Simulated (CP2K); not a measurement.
# C3H8O (1-propanol) at AM1

What is the energy change on altering one bond length of C3H8O (1-propanol) at AM1? 

The calculation is run with CP2K 2026.2.

3 further runs of the same task are left out: 3 set aside as unsound or not needed.

## (1) The molecule

The species is C3H8O (12 atoms), meant as a singlet with charge 0. As SMILES, `CCCO`. The shape is that of a PBE0-D4/def2-TZVP optimisation. This is one conformer, not always the lowest.

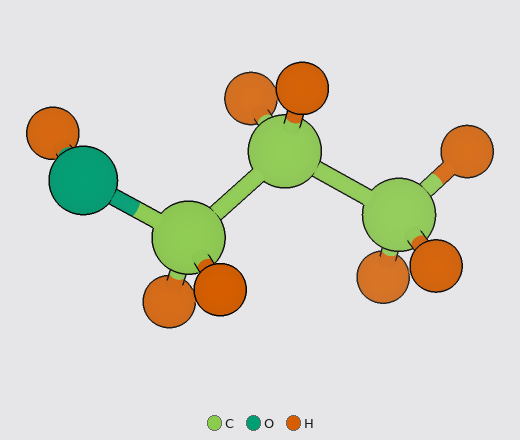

Viewed from a chosen angle; carbon green, oxygen teal, hydrogen orange.

## (2) A single-point energy at AM1

Input file molecule.xyz:

```xyz
12

C     -0.969100     1.139200    -0.250500
C     -0.161900     0.113800     0.526800
C      0.802100    -0.651000    -0.358500
O      1.602700    -1.571400     0.351900
H     -1.556100     0.666100    -1.042600
H     -1.662800     1.676100     0.399200
H     -0.316500     1.879500    -0.721400
H     -0.839700    -0.597900     1.015100
H      0.408200     0.599300     1.325000
H      0.247500    -1.152600    -1.166000
H      1.500700     0.042600    -0.835000
H      1.022000    -2.198800     0.790000
```

Input file gas.inp:

```
&GLOBAL
  PROJECT gas
  RUN_TYPE ENERGY
  PRINT_LEVEL MEDIUM
&END

&FORCE_EVAL
  METHOD QS
  &DFT
    CHARGE 0
    MULTIPLICITY 1
    &QS
      METHOD AM1
      EPS_DEFAULT 1.0E-10
      &SE
        &COULOMB
          CUTOFF [angstrom] 50
          RC_RANGE [angstrom] 0
        &END
        &EXCHANGE
          CUTOFF [angstrom] 50
          RC_RANGE [angstrom] 0
        &END
      &END
    &END
    &POISSON
      PERIODIC NONE
      POISSON_SOLVER ANALYTIC
    &END
    &SCF
      SCF_GUESS ATOMIC
      EPS_SCF 1.0E-07
      MAX_SCF 50
      &OT ON
        MINIMIZER DIIS
        PRECONDITIONER FULL_ALL
      &END
      &OUTER_SCF
        EPS_SCF 1.0E-07
        MAX_SCF 8
      &END
    &END
    &PRINT
      &MOMENTS
        PERIODIC F
        REFERENCE COM
        MAX_MOMENT 1
      &END
      &MO_CUBES
        NLUMO 5
        NHOMO -1
        WRITE_CUBE F
      &END
      &HIRSHFELD OFF
      &END
    &END
  &END
  &SUBSYS
    &CELL
      ABC [angstrom] 13.3 14.1 12.5
      PERIODIC NONE
    &END
    &TOPOLOGY
      COORD_FILE_NAME molecule.xyz
      COORD_FILE_FORMAT XYZ
      &CENTER_COORDINATES
      &END
    &END
  &END
&END
```

The run is started by

```console
$ OMP_NUM_THREADS=1 cp2k.psmp gas.inp > gas.out
```

Standard output:

```text
CP2K| version string:                                       CP2K version 2026.2
[...]
 GLOBAL| Method name                                                        CP2K
[...]
 GLOBAL| Run type                                                         ENERGY
[...]
                             - Atoms:                                         12
[...]
                             - Spherical basis functions:                     24
[...]
 Number of electrons:                                                         26
[...]
     1 OT DIIS     0.15E+00    0.0     0.38351018       -24.8097049203 -2.48E+01
[...]
     9 OT DIIS     0.15E+00    0.0     0.00000004       -29.9724184466 -2.51E-12
  *** SCF run converged in     9 steps ***
  Core-core repulsion energy [eV]:                           1805.48125667969202
  Core Hamiltonian energy [eV]:                             -1281.60344986954078
  Two-electron integral energy [eV]:                        -2678.93758053940155
  Electronic energy [eV]:                                   -2621.07224013924133
  Total energy [eV]:                                         -815.59098345954976
  Atomic reference energy [eV]:                               812.60736507935997
  Heat of formation [kcal/mol]:                               -68.80387981981656
[...]
 SE_DIPOLE| Moment [Debye]          1.65901135      -0.23619454       0.09928358
 SE_DIPOLE| Derivative [a.u.]       0.00000000       0.00000000       0.00000000
 *** WARNING in qs_scf_post_se.F:140 :: Printing of MO cube files not ***
 *** implemented for Semi-Empirical method.                           ***
 ENERGY| Total FORCE_EVAL ( QS ) energy [hartree]            -29.972418446592222
[...]
```

Run time: 1.4 s. Hardware: 1 thread of Intel Xeon Platinum 8488C (Sapphire Rapids), shared host; peak memory 0.19 GiB.

## (3) The distorted shape, same level

Input file molecule.xyz:

```xyz
12

C     -1.360688     0.694988     0.032060
C     -0.553488    -0.330412     0.809360
C      0.410512    -1.095212    -0.075940
O      1.211112    -2.015612     0.634460
H     -1.947688     0.221888    -0.760040
H     -2.054388     1.231888     0.681760
H     -0.316500     1.879500    -0.721400
H     -1.231288    -1.042112     1.297660
H      0.016612     0.155088     1.607560
H     -0.144088    -1.596812    -0.883440
H      1.109112    -0.401612    -0.552440
H      0.630412    -2.643012     1.072560
```

Input file mol.inp:

```
&global
   project mol
   run_type ENERGY
   print_level MEDIUM
&end
&force_eval
   method QUICKSTEP
   &dft
      &qs
         method AM1
         eps_default 1.0E-10
         &se
            &coulomb
               cutoff [angstrom] 50
               rc_range [angstrom] 0
            &end
            &exchange
               cutoff [angstrom] 50
               rc_range [angstrom] 0
            &end
         &end
      &end
      &poisson
         periodic NONE
         poisson_solver ANALYTIC
      &end
      &scf
         scf_guess ATOMIC
         eps_scf 1.0E-07
         max_scf 50
         &ot
            minimizer DIIS
            preconditioner FULL_ALL
         &end
         &outer_scf
            eps_scf 1.0E-07
            max_scf 8
         &end
      &end
      &print
         &moments
            periodic F
            reference COM
            max_moment 1
         &end
         &mo_cubes
            nlumo 5
            nhomo -1
            write_cube F
         &end
         &hirshfeld OFF
         &end
      &end
   &end
   &subsys
      &cell
         abc 13.3 14.5 12.5
         periodic NONE
      &end
      &topology
         coord_file_name molecule.xyz
         coord_file_format XYZ
         &center_coordinates
         &end
      &end
   &end
&end
```

The run is started by

```console
$ OMP_NUM_THREADS=1 cp2k.psmp -i mol.inp > mol.out 2>&1
```

Standard output:

```text
CP2K| version string:                                       CP2K version 2026.2
[...]
 GLOBAL| Method name                                                        CP2K
[...]
 GLOBAL| Run type                                                         ENERGY
[...]
                             - Atoms:                                         12
[...]
                             - Spherical basis functions:                     24
[...]
 Number of electrons:                                                         26
[...]
     1 OT DIIS     0.15E+00    0.0     0.35662806       -24.9248659446 -2.49E+01
[...]
     9 OT DIIS     0.15E+00    0.0     0.00000002       -29.8661357504 -9.45E-13
  *** SCF run converged in     9 steps ***
  Core-core repulsion energy [eV]:                           1781.24202325406645
  Core Hamiltonian energy [eV]:                             -1276.57334360713980
  Two-electron integral energy [eV]:                        -2634.73512772351432
  Electronic energy [eV]:                                   -2593.94090746889651
  Total energy [eV]:                                         -812.69888421483051
  Atomic reference energy [eV]:                               812.60736507935997
  Heat of formation [kcal/mol]:                                -2.11048156826372
[...]
 SE_DIPOLE| Moment [Debye]          1.72085418      -0.11834344       0.01803911
 SE_DIPOLE| Derivative [a.u.]       0.00000000       0.00000000       0.00000000
 *** WARNING in qs_scf_post_se.F:140 :: Printing of MO cube files not ***
 *** implemented for Semi-Empirical method.                           ***
 ENERGY| Total FORCE_EVAL ( QS ) energy [hartree]            -29.866135750351383
[...]
```

Run time: 1.4 s. Hardware: 1 thread of Intel Xeon Platinum 8488C (Sapphire Rapids), shared host; peak memory 0.19 GiB.

## (4) Outcome

At AM1:

```
                                                         quantity           value
                                        first shape: total energy    -29.97242 Eh
                                       first shape: dipole moment          1.68 D
                                   first shape: heat of formation  -68.8 kcal/mol
                                    distorted shape: total energy    -29.86614 Eh
                                   distorted shape: dipole moment          1.73 D
                               distorted shape: heat of formation   -2.1 kcal/mol
energy change with the C1–H7 bond stretched from 1.093 to 1.750 Å        2.892 eV
```

One bond (distorted shape) is far stretched, which a spin-restricted single reference describes badly. With the C1–H7 bond stretched from 1.093 to 1.750 Å the energy rises by 2.89 eV (67 kcal/mol). The first shape isn't relaxed at this level, so the change isn't measured from a minimum. A restricted reference can't describe the breaking bond well at this length.
